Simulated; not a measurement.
# Cl replacing H on Si(111): surface dipole against coverage (PBE)

Each Cl that replaces an H shifts the vacuum level above Si(111). What is the shift at the coverage left out?

All values are computed: unnamed code, PBE, plane waves, scalar-relativistic unless marked; slabs or sheets with vacuum, the vacuum level from the planar mean of the electrostatic potential. 2×2 cells, hydrogen on the lower face and on the other top atoms.

```
groups in the cell  upper less lower face (eV)  shift a group (eV)
                 1                       +0.52               +0.52
                 2                       +0.83               +0.41
                 3                           ?                   ?
                 4                       +1.17               +0.29
```

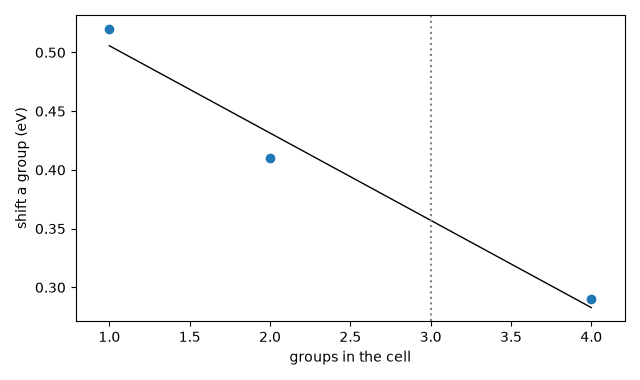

The shown rows (points), the fit (line) and the place of the withheld row (dotted).

**Fit.** A least-squares line through the shown values, as rounded, is shift a group = 0.58 − 0.0743 × groups; it misses them by 0.02 eV at most. The fit misses the rows by 0.01 eV on average, and their plain mean by 0.08 eV, so the fit does better. A shift a group that shrinks with coverage is depolarisation: each dipole feels the opposing field of its neighbours.

**The withheld row.** The prediction is 0.58 − 0.0743 × (3) = 0.36 eV. The run gave upper less lower face +1.03 eV, shift a group +0.34 eV. The miss in shift a group is -0.02 eV, within the scatter of the fitted rows. The mean of the shown rows would have missed by -0.07 eV.

One arrangement a coverage.

Wall times in the study that this comes from, which may hold more runs than are used here (PBE, 32 atoms, k-mesh 3×3×1, cutoff 420 eV), on shared hosts:

| run | formula | hardware | wall time |
| --- | --- | --- | --- |
| relaxation of atoms | Si24H7Cl | 4 threads of Intel Xeon at 2.80GHz (Skylake/Cascade Lake) | 31 s |
| SCF, states at listed k-points, fields at the nuclei and DOS | Si24H7Cl | 4 threads of Intel Xeon at 2.80GHz (Skylake/Cascade Lake) | 2.8 min |
| relaxation of atoms | Si12H3Cl | 4 threads of Arm Neoverse V2 | 39 s |
| SCF, states at listed k-points and DOS | Si12H3Cl | 4 threads of Arm Neoverse V2 | 3.6 min |
| relaxation of atoms | Si24H5Cl3 | 4 threads of Arm Neoverse V1 | 39 s |
| SCF, states at listed k-points and DOS | Si24H5Cl3 | 4 threads of Arm Neoverse V1 | 5.3 min |
| relaxation of atoms | Si6HCl | 4 threads of Intel Xeon at 2.80GHz (Skylake/Cascade Lake) | 21 s |
| SCF, states at listed k-points, fields at the nuclei and DOS | Si6HCl | 4 threads of Intel Xeon at 2.80GHz (Skylake/Cascade Lake) | 2.8 min |

[Logs are printed without paths, hosts, clocks, repeated set-up lines and the standing remarks that a program may print on its own settings, such as how far it seeks lower states.]
